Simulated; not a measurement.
**Geometry relaxation of WH$_{3}$Cl$_{3}$F**

- system: WH$_{3}$Cl$_{3}$F, multiplicity 2
- method: UKS PBE-D4/def2-SVP

The input holds or restrains some coordinates. It belongs to a series of runs on one base structure; here: pulled along the bonds that form and break, towards end B. Figures and captions count atoms from 1; the log counts them from 0 in places.

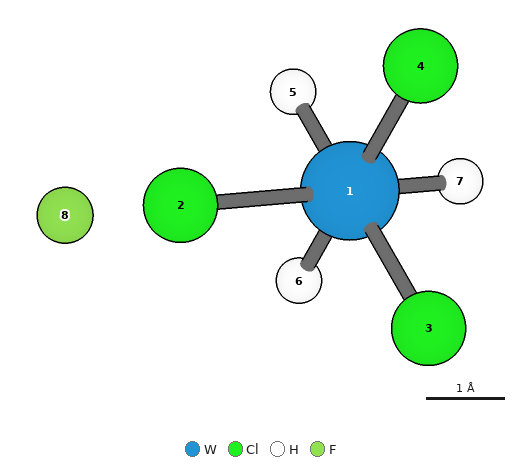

Fig. 1: The starting structure (ball-and-stick view, seen at a tilt; atoms are numbered from 1 in the order of the input). Sticks mark near contacts.

Key numbers:

- outcome: converged under the restraints of the input
- total energy: −42126.9302 eV
- mean-field energy: −42126.6893 eV
- ⟨S²⟩: 0.755
- largest force (length of the vector) at the end, held atoms and coordinates included: 2.749 eV/Å
- hardware: 4 threads of Arm Neoverse V1, 24 GiB of memory available, shared host
- wall time: 55 s (CPU time 3.5 min)
- peak memory: 0.33 GiB

Input file:
```yaml
crystal:
  periodic: [false, false, false]
  atoms:
    - { symbol: W, position_ang: [0.0, 0.0, 0.0] }
    - { symbol: Cl, position_ang: [0.0, 0.0, 2.64] }
    - { symbol: Cl, position_ang: [2.39, 0.0, 0.0] }
    - { symbol: Cl, position_ang: [0.0, 2.39, 0.0] }
    - { symbol: H, position_ang: [-1.72, 0.0, 0.0] }
    - { symbol: H, position_ang: [0.0, -1.72, 0.0] }
    - { symbol: H, position_ang: [0.0, 0.0, -1.72] }
    - { symbol: F, position_ang: [0.0, 0.0, 4.44] }
magnetization:
  spin_polarized: true
  initial_magnetization: 1
basis:
  gaussian: { orbitals: def2-SVP }
hamiltonian:
  xc: pbe
  dispersion: d4
relax:
  f_tol: 0.15
  max_steps: 25
  restrain:
    - { distance: [1, 7], at: 1.5, k: 30.0 }
    - { distance: [0, 1], at: 3.59, k: 30.0 }
output:
  orbitals: {}
```

Run as:
```bash
dft run input.yaml --threads 4 --pin off --max-ram 5120MiB --backend cpu --events-out ev --progress --plain --runs-dir out
```

The program's output:
```
The last accepted step is kept in [file] (removed where the run ends without a failure and the disk answers)
Engine: dft, aarch64-unknown-linux-gnu
Functional definition: PBE
  parameter kappa = 0.804
  parameter beta = 0.06672455060314922
  exchange = pbe_x(kappa = kappa, mu = beta*pi^2/3)
  correlation = pbe_c(beta = beta)
1214 factors; their error is unknown
mean field evaluation 1: about -42121.6094 eV, gradient 2.7e1 eV
mean field evaluation 2: about -41796.0214 eV, gradient 1.9e2 eV
mean field evaluation 4: about -42122.6764 eV, gradient 1.7e1 eV
mean field evaluation 8: about -42124.8461 eV, gradient 5.3e0 eV
mean field evaluation 16: about -42125.0034 eV, gradient 4.8e-2 eV
mean field evaluation 32: about -42124.9251 eV, gradient 1.8e-5 eV
mean field evaluation 64: about -42124.5278 eV, gradient 4.4e-1 eV
mean field evaluation 96: about -42122.2910 eV, gradient 1.4e1 eV
mean field evaluation 128: about -42124.7341 eV, gradient 7.1e-1 eV
mean field evaluation 160: about -42123.2372 eV, gradient 1.3e0 eV
mean field -42124.92505761 eV, -1548.0624425676 hartree, gradient 1.2e-5 eV, S^2 0.771287; 7 other end points of the search recorded, 0 dependent functions left out
the calculation of the forces begins
reference -42124.92512096 eV, -1548.0624448954 hartree; 39, 38 occupied and 76, 77 virtual orbitals, 1214 factors
relax step   1: F+E_penalty+E_count = -42125.19363742 eV  Δ(F+E_penalty+E_count) = +0.000e0 eV  max|allowed force component| = 3.491e0 eV/Å  E_restraint = 14.88750000 eV  max|allowed force component, restraints' pulls added| = 3.623e1 eV/Å  Δτ_max = 0.0000 Å  (608 SCF iters, accepted)
  distance Cl 1 - F 7 = 1.8000 Å
  distance W 0 - Cl 1 = 2.6400 Å
these checks for a lower state are left out or cut short: starts, cluster_reference, orbital_swaps, neighbouring_geometries, increment
1214 factors; their error is unknown
mean field evaluation 192: about -42124.9225 eV, gradient 1.6e-5 eV
mean field -42124.92249671 eV, -1548.0623484563 hartree, gradient 1.5e-5 eV, S^2 0.760967; 0 other end points of the search recorded, 0 dependent functions left out
[... from here on the field's lines of each further geometry are left out, up to the last ...]
relax step   2: F+E_penalty+E_count = -42125.18388808 eV  Δ(F+E_penalty+E_count) = +9.749e-3 eV  max|allowed force component| = 2.810e0 eV/Å  E_restraint = 5.26300791 eV  max|allowed force component, restraints' pulls added| = 2.081e1 eV/Å  Δτ_max = 0.1949 Å  (58 SCF iters, accepted)
relax step   3: F+E_penalty+E_count = -42125.01447895 eV  Δ(F+E_penalty+E_count) = +1.694e-1 eV  max|allowed force component| = 6.189e0 eV/Å  E_restraint = 0.56290330 eV  max|allowed force component, restraints' pulls added| = 5.731e0 eV/Å  Δτ_max = 0.1939 Å  (50 SCF iters, accepted)
relax step   4: F+E_penalty+E_count = -42126.23367756 eV  Δ(F+E_penalty+E_count) = -1.219e0 eV  max|allowed force component| = 3.598e0 eV/Å  E_restraint = 0.07760050 eV  max|allowed force component, restraints' pulls added| = 1.556e0 eV/Å  Δτ_max = 0.1949 Å  (47 SCF iters, accepted)
relax step   5: F+E_penalty+E_count = -42126.80783753 eV  Δ(F+E_penalty+E_count) = -5.742e-1 eV  max|allowed force component| = 2.410e0 eV/Å  E_restraint = 0.16173077 eV  max|allowed force component, restraints' pulls added| = 1.213e0 eV/Å  Δτ_max = 0.1988 Å  (42 SCF iters, accepted)
relax step   6: F+E_penalty+E_count = -42126.97010619 eV  Δ(F+E_penalty+E_count) = -1.623e-1 eV  max|allowed force component| = 1.385e0 eV/Å  E_restraint = 0.28042240 eV  max|allowed force component, restraints' pulls added| = 2.401e0 eV/Å  Δτ_max = 0.1947 Å  (41 SCF iters, accepted)
relax step   7: F+E_penalty+E_count = -42126.93608675 eV  Δ(F+E_penalty+E_count) = +3.402e-2 eV  max|allowed force component| = 1.970e0 eV/Å  E_restraint = 0.18638171 eV  max|allowed force component, restraints' pulls added| = 1.374e0 eV/Å  Δτ_max = 0.0774 Å  (38 SCF iters, accepted)
relax step   8: F+E_penalty+E_count = -42126.93563079 eV  Δ(F+E_penalty+E_count) = +4.560e-4 eV  max|allowed force component| = 2.119e0 eV/Å  E_restraint = 0.17035498 eV  max|allowed force component, restraints' pulls added| = 1.073e0 eV/Å  Δτ_max = 0.0284 Å  (36 SCF iters, accepted)
relax step   9: F+E_penalty+E_count = -42126.90853166 eV  Δ(F+E_penalty+E_count) = +2.710e-2 eV  max|allowed force component| = 2.812e0 eV/Å  E_restraint = 0.11090553 eV  max|allowed force component, restraints' pulls added| = 4.494e-1 eV/Å  Δτ_max = 0.1377 Å  (39 SCF iters, accepted)
relax step  10: F+E_penalty+E_count = -42126.91120809 eV  Δ(F+E_penalty+E_count) = -2.676e-3 eV  max|allowed force component| = 2.799e0 eV/Å  E_restraint = 0.11141001 eV  max|allowed force component, restraints' pulls added| = 4.138e-1 eV/Å  Δτ_max = 0.0131 Å  (35 SCF iters, accepted)
the calculation of the forces begins
reference -42126.68932823 eV, -1548.1272783168 hartree; 39, 38 occupied and 76, 77 virtual orbitals, 1214 factors
relax step  11: F+E_penalty+E_count = -42126.93016507 eV  Δ(F+E_penalty+E_count) = -1.896e-2 eV  max|allowed force component| = 2.553e0 eV/Å  E_restraint = 0.12471048 eV  max|allowed force component, restraints' pulls added| = 1.456e-1 eV/Å  Δτ_max = 0.0873 Å  (36 SCF iters, accepted)
  distance Cl 1 - F 7 = 1.5909 Å
  distance W 0 - Cl 1 = 3.5830 Å
1214 factors; their error is unknown
mean field evaluation 288: about -42126.6892 eV, gradient 6.8e-2 eV
mean field evaluation 320: about -42126.5319 eV, gradient 4.2e0 eV
```

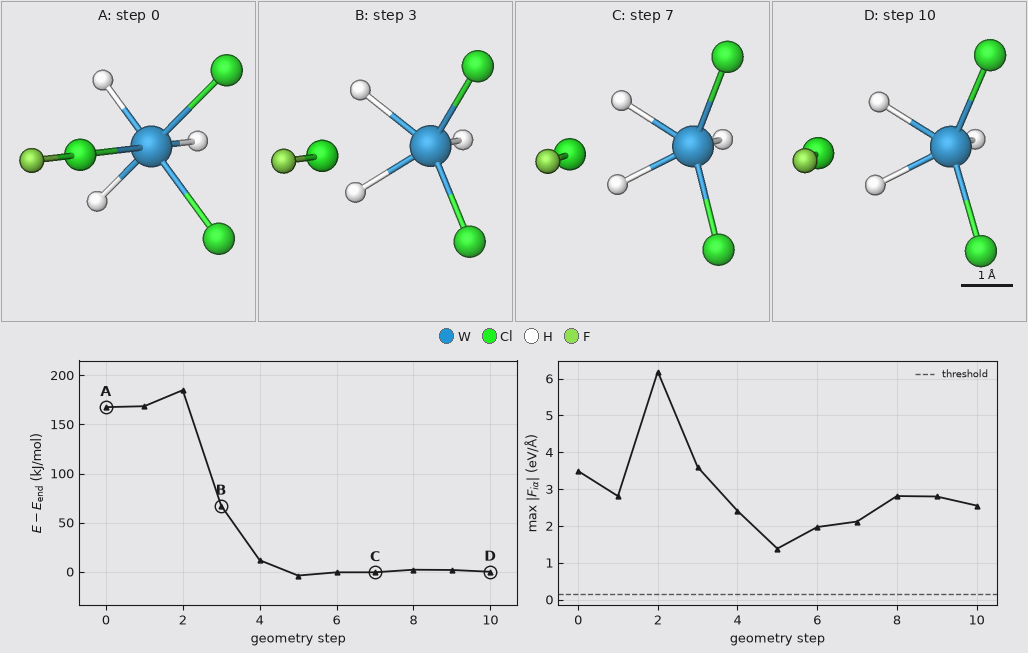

Fig. 2: Frames of the restrained relaxation (ball-and-stick view, seen at a tilt) above the curves, on which the letters mark them (the first geometry is step 0 here and step 1 in the log).

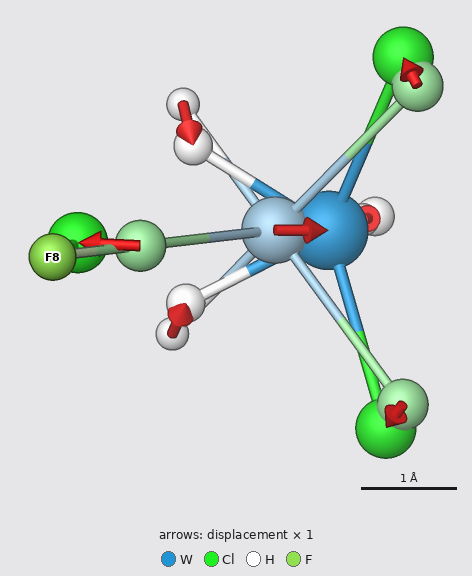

Fig. 3: Start (faint) and end (solid) with the displacements as red arrows, at true length (ball-and-stick view, seen at a tilt). The two geometries are laid on each other by the best rigid fit. The energy falls by 167.5 kJ/mol in 10 geometry steps. Largest force component: 3.5 eV/Å at the start, 2.6 eV/Å at the end. The atom that moves furthest after the best rigid fit is Cl2 (0.66 Å). By element the largest moves are Cl 0.66 Å, H 0.64 Å, W 0.61 Å, F 0.05 Å. Among the contacts that change: W1–Cl2 2.640 → 3.583 Å, Cl2–F8 1.800 → 1.591 Å, W1–Cl3 2.390 → 2.282 Å, W1–H5 1.720 → 1.690 Å. Bonds break: W1–Cl2 (2.64 → 3.58 Å). Among the angles that change: Cl3–W1–H5 180.0° → 132.6°, H5–W1–H6 90.0° → 59.2°, Cl3–W1–Cl4 90.0° → 119.0°. (Atoms are counted from 1 in the order of the input.)

```
mean field -42126.68926881 eV, -1548.1272761331 hartree, gradient 1.9e-5 eV, S^2 0.755377; 5 other end points of the search recorded, 0 dependent functions left out
the calculation of the forces begins
reference -42126.68932823 eV, -1548.1272783168 hartree; 39, 38 occupied and 76, 77 virtual orbitals, 1214 factors
Total energy: -42126.93022449 eV, -1548.1361310911 hartree
Atom 0 at     0.248942     0.248942    -0.485654 Å, force     0.023150     0.023150     0.088631 eV/Å
Atom 1 at    -0.384878    -0.384875     2.983432 Å, force    -0.719502    -0.719501    -2.553282 eV/Å
Atom 2 at     2.408429    -0.372565    -0.088154 Å, force    -0.043546    -0.018345     0.006817 eV/Å
Atom 3 at    -0.372564     2.408428    -0.088154 Å, force    -0.018345    -0.043546     0.006817 eV/Å
Atom 4 at    -1.190450    -0.010247     0.361355 Å, force    -0.050182     0.052926     0.008059 eV/Å
Atom 5 at    -0.010248    -1.190451     0.361354 Å, force     0.052926    -0.050182     0.008059 eV/Å
Atom 6 at    -0.097810    -0.097810    -2.123552 Å, force     0.004333     0.004333     0.010983 eV/Å
Atom 7 at     0.068580     0.068578     4.439372 Å, force     0.751166     0.751165     2.423914 eV/Å
Dipole moment:     0.017326     0.017326    -0.219051 e Å
```

Trajectory as extended XYZ (Å, eV, eV/Å), 11 frames, from step=1 to step=11:
```
8
Properties=species:S:1:pos:R:3:forces:R:3 step=1 energy=-42125.19364
W     0.0000    0.0000    0.0000    3.4911   3.4911   1.3765
Cl    0.0000    0.0000    2.6400   -0.8548  -0.8548  -1.2672
Cl    2.3900    0.0000    0.0000   -0.8687  -0.5740  -0.2303
Cl    0.0000    2.3900    0.0000   -0.5740  -0.8687  -0.2303
H    -1.7200    0.0000    0.0000   -0.3577  -0.3452  -0.2077
H     0.0000   -1.7200    0.0000   -0.3452  -0.3577  -0.2077
H     0.0000    0.0000   -1.7200   -0.6886  -0.6886   0.0269
F     0.0000    0.0000    4.4400    0.1980   0.1980   0.7396
8
Properties=species:S:1:pos:R:3:forces:R:3 step=2 energy=-42125.18389
W     0.0385    0.0385   -0.1871    1.9222   1.9222   1.8753
Cl   -0.0124   -0.0124    2.8292   -0.2650  -0.2650  -0.8966
Cl    2.3835   -0.0078   -0.0058   -0.6215  -0.6816   0.1120
Cl   -0.0078    2.3835   -0.0058   -0.6816  -0.6215   0.1120
H    -1.7204   -0.0045   -0.0052    0.2749  -0.3684   0.2740
H    -0.0045   -1.7204   -0.0052   -0.3684   0.2749   0.2740
H    -0.0096   -0.0096   -1.7404   -0.3498  -0.3498  -2.8100
F     0.0028    0.0028    4.4801    0.0892   0.0892   1.0594
8
Properties=species:S:1:pos:R:3:forces:R:3 step=3 energy=-42125.01448
W     0.0759    0.0759   -0.3736    1.0692   1.0692   3.4759
Cl   -0.0187   -0.0187    3.0206   -0.1930  -0.1930  -6.0919
Cl    2.3704   -0.0343    0.0073   -0.6436  -0.6629   0.0793
Cl   -0.0343    2.3704    0.0073   -0.6629  -0.6436   0.0793
H    -1.6959   -0.0180    0.0194    0.9855  -0.3979   0.2682
H    -0.0180   -1.6959    0.0194   -0.3979   0.9855   0.2682
H    -0.0114   -0.0114   -1.8759   -0.2899  -0.2899  -4.2680
F     0.0020    0.0020    4.5356    0.1326   0.1326   6.1890
8
Properties=species:S:1:pos:R:3:forces:R:3 step=4 energy=-42126.23368
W     0.1575    0.1575   -0.4747   -0.1850  -0.1850   1.1138
Cl   -0.0498   -0.0498    3.0831   -0.2642  -0.2642  -3.5981
Cl    2.3484   -0.1414    0.0205    0.0147  -0.5287   0.1587
Cl   -0.1414    2.3484    0.0205   -0.5287   0.0147   0.1587
H    -1.5428   -0.0904    0.0655    1.0799  -0.1239   0.0711
H    -0.0904   -1.5428    0.0655   -0.1239   1.0799   0.0711
H    -0.0238   -0.0238   -2.0701   -0.1951  -0.1951  -1.5559
F     0.0122    0.0122    4.6497    0.2022   0.2022   3.5806
8
Properties=species:S:1:pos:R:3:forces:R:3 step=5 energy=-42126.80784
W     0.2104    0.2104   -0.5248   -0.1092  -0.1092   0.4174
Cl   -0.1335   -0.1335    3.0591   -0.3810  -0.3810  -2.4100
Cl    2.3575   -0.2742    0.0556   -0.1224  -0.2305   0.0139
Cl   -0.2742    2.3575    0.0556   -0.2305  -0.1224   0.0139
H    -1.3564   -0.1284    0.1231    0.4575   0.1176  -0.0079
H    -0.1284   -1.3564    0.1231    0.1176   0.4575  -0.0079
H    -0.0578   -0.0578   -2.1695   -0.0596  -0.0596  -0.3361
F     0.0524    0.0524    4.6377    0.3275   0.3275   2.3167
8
Properties=species:S:1:pos:R:3:forces:R:3 step=6 energy=-42126.97011
W     0.2381    0.2381   -0.5392   -0.1298  -0.1298   0.5480
Cl   -0.2689   -0.2689    3.0236   -0.3734  -0.3734  -1.3849
Cl    2.3513   -0.3788    0.0721   -0.1015   0.0031  -0.1108
Cl   -0.3788    2.3513    0.0721    0.0031  -0.1015  -0.1108
H    -1.2689   -0.0776    0.1897    0.1824   0.0553  -0.0839
H    -0.0776   -1.2689    0.1897    0.0553   0.1824  -0.0839
H    -0.0557   -0.0557   -2.2001    0.0113   0.0113  -0.0124
F     0.1305    0.1305    4.5520    0.3527   0.3527   1.2387
8
Properties=species:S:1:pos:R:3:forces:R:3 step=7 energy=-42126.93609
W     0.2209    0.2209   -0.5257    0.1786   0.1786   0.3523
Cl   -0.2146   -0.2146    3.0138   -0.4626  -0.4626  -1.9699
Cl    2.3507   -0.3792    0.0525   -0.1709  -0.0232  -0.0796
Cl   -0.3792    2.3507    0.0525   -0.0232  -0.1709  -0.0796
H    -1.2794   -0.0913    0.1972    0.0592   0.0323   0.0161
H    -0.0913   -1.2794    0.1972    0.0323   0.0592   0.0161
H    -0.0332   -0.0332   -2.1916   -0.0322  -0.0322  -0.0977
F     0.0961    0.0961    4.5641    0.4188   0.4188   1.8424
8
Properties=species:S:1:pos:R:3:forces:R:3 step=8 energy=-42126.93563
W     0.2240    0.2240   -0.5219    0.1444   0.1444   0.3381
Cl   -0.2344   -0.2344    3.0094   -0.5155  -0.5155  -2.1188
Cl    2.3537   -0.3827    0.0423   -0.1299  -0.0188  -0.0721
Cl   -0.3827    2.3537    0.0423   -0.0188  -0.1299  -0.0721
H    -1.2710   -0.0797    0.2144    0.0519   0.0186   0.0124
H    -0.0797   -1.2710    0.2144    0.0186   0.0519   0.0124
H    -0.0382   -0.0382   -2.1863   -0.0278  -0.0278  -0.0834
F     0.0984    0.0984    4.5454    0.4772   0.4772   1.9836
8
Properties=species:S:1:pos:R:3:forces:R:3 step=9 energy=-42126.90853
W     0.2514    0.2514   -0.5104   -0.2246  -0.2246   0.2525
Cl   -0.3141   -0.3141    2.9916   -0.7056  -0.7056  -2.8115
Cl    2.3812   -0.4036   -0.0409    0.0777   0.0202  -0.0330
Cl   -0.4036    2.3812   -0.0409    0.0202   0.0777  -0.0330
H    -1.2023   -0.0224    0.3191    0.0522   0.0512  -0.0761
H    -0.0224   -1.2023    0.3191    0.0512   0.0522  -0.0761
H    -0.0872   -0.0872   -2.1607    0.0236   0.0236   0.1103
F     0.0670    0.0670    4.4832    0.7053   0.7053   2.6668
8
Properties=species:S:1:pos:R:3:forces:R:3 step=10 energy=-42126.91121
W     0.2511    0.2511   -0.5087   -0.1938  -0.1938   0.2364
Cl   -0.3233   -0.3233    2.9896   -0.7067  -0.7067  -2.7995
Cl    2.3846   -0.4005   -0.0495    0.0681   0.0195  -0.0318
Cl   -0.4005    2.3846   -0.0495    0.0195   0.0681  -0.0318
H    -1.1986   -0.0155    0.3284    0.0419   0.0386  -0.0669
H    -0.0155   -1.1986    0.3284    0.0386   0.0419  -0.0669
H    -0.0912   -0.0912   -2.1570    0.0222   0.0222   0.1050
F     0.0634    0.0634    4.4785    0.7103   0.7103   2.6556
8
Properties=species:S:1:pos:R:3:forces:R:3 step=11 energy=-42126.93016
W     0.2489    0.2489   -0.4857    0.0232   0.0232   0.0886
Cl   -0.3849   -0.3849    2.9834   -0.7195  -0.7195  -2.5533
Cl    2.4084   -0.3726   -0.0882   -0.0435  -0.0183   0.0068
Cl   -0.3726    2.4084   -0.0882   -0.0183  -0.0435   0.0068
H    -1.1905   -0.0102    0.3614   -0.0502   0.0529   0.0081
H    -0.0102   -1.1905    0.3614    0.0529  -0.0502   0.0081
H    -0.0978   -0.0978   -2.1236    0.0043   0.0043   0.0110
F     0.0686    0.0686    4.4394    0.7512   0.7512   2.4239
```

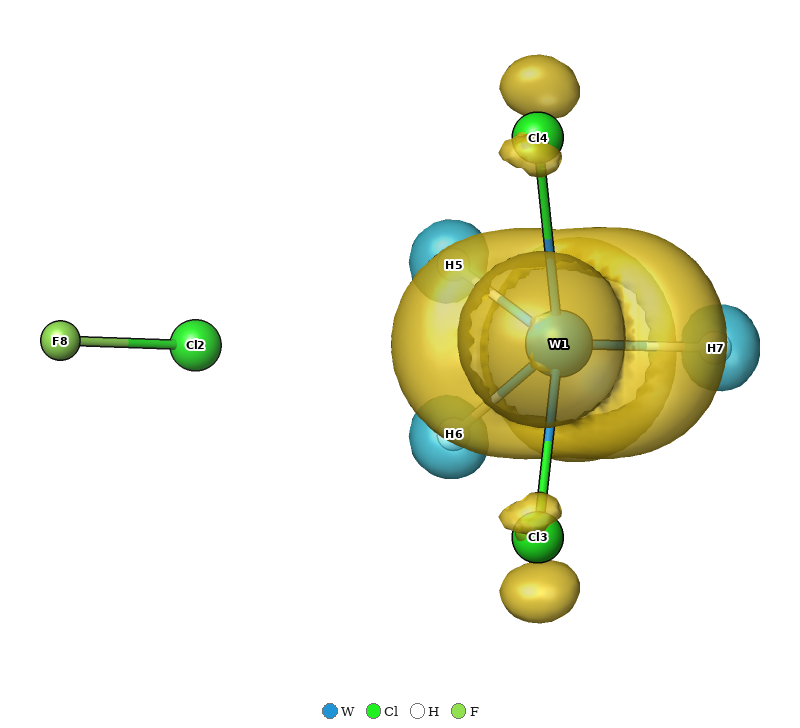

Fig. 4: Isosurfaces of the spin density (α minus β) at +0.015 (yellow) and −0.015 e/Å³ (cyan), seen face on. The unpaired spin (1 electron) lies mostly on W1 (about 0.9), in electrons by Hirshfeld's partition.

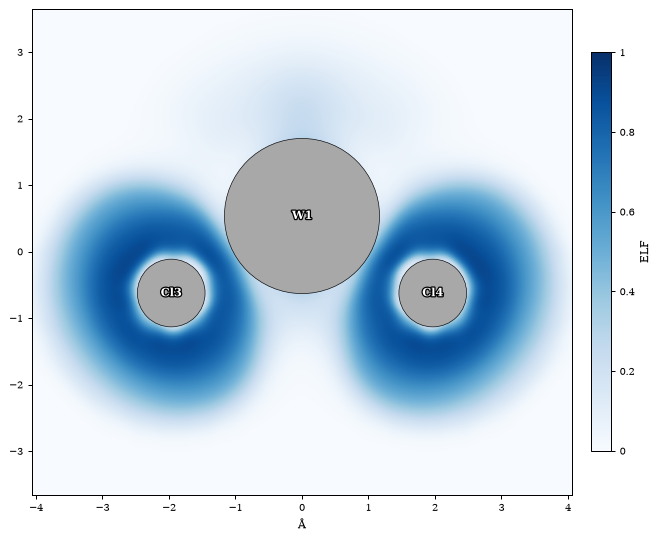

Fig. 5: ELF on the plane of atoms Cl3, W1 and Cl4. Grey discs, where drawn, cover atomic cores. The section cuts through W and Cl sites. W–Cl (2.28 Å): the ELF peaks at about 0.85 in the valence shell of Cl, 0.8 Å from its nucleus, and is about 0.40 at the midpoint.
